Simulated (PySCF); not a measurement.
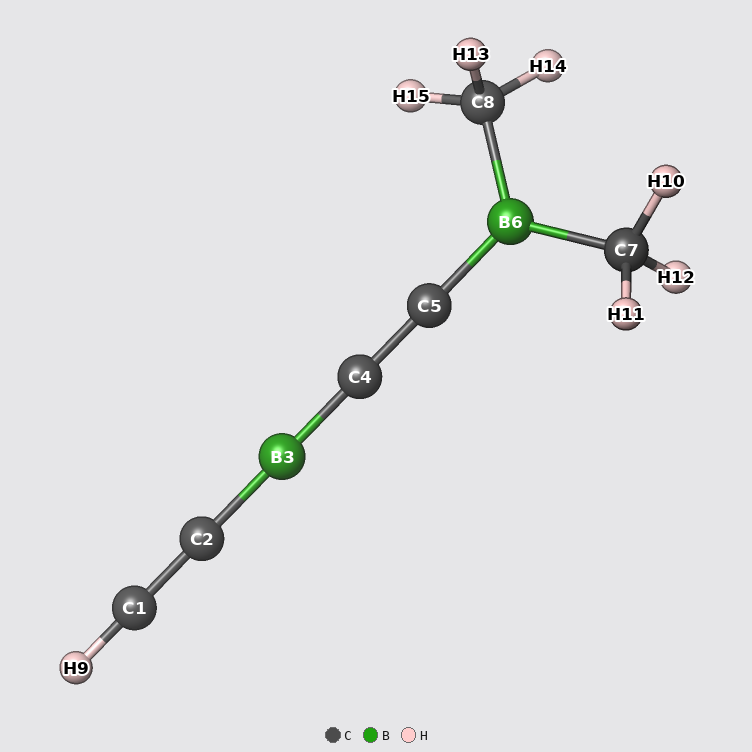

State: neutral, doublet. The geometry was computed by an optimisation with GFN2-xTB. No frequency run is at hand to confirm it as a minimum. Level of theory: UKS B3LYP, pcH-1 on B C H, non-relativistic (PySCF 2.14.0).

Give the isotropic hyperfine couplings (Fermi-contact term alone) of C1, C2, B3, C4, C5, B6, C7, C8, H9, H10, H11, H12, H13, H14, H15.

```csv
atom,isotope,a_iso (MHz)
C1,13C,22.5
C2,13C,−43.6
B3,11B,28.7
C4,13C,−41.8
C5,13C,7.1
B6,11B,0.0
C7,13C,−4.8
C8,13C,−5.1
H9,1H,−22.7
H10,1H,3.9
H11,1H,6.0
H12,1H,21.2
H13,1H,20.0
H14,1H,10.1
H15,1H,1.7
```

The geometry is semi-empirical. Around B such bond lengths and angles can be off by a tenth of an ångström or more and by several degrees, and values that hang on the shape move with them.

Run time: the PySCF run behind this (15 atoms in its input) took 62 s of wall time on one thread of Arm Neoverse V1, with a peak memory of 1 GiB. The host was shared, so the time is rough.
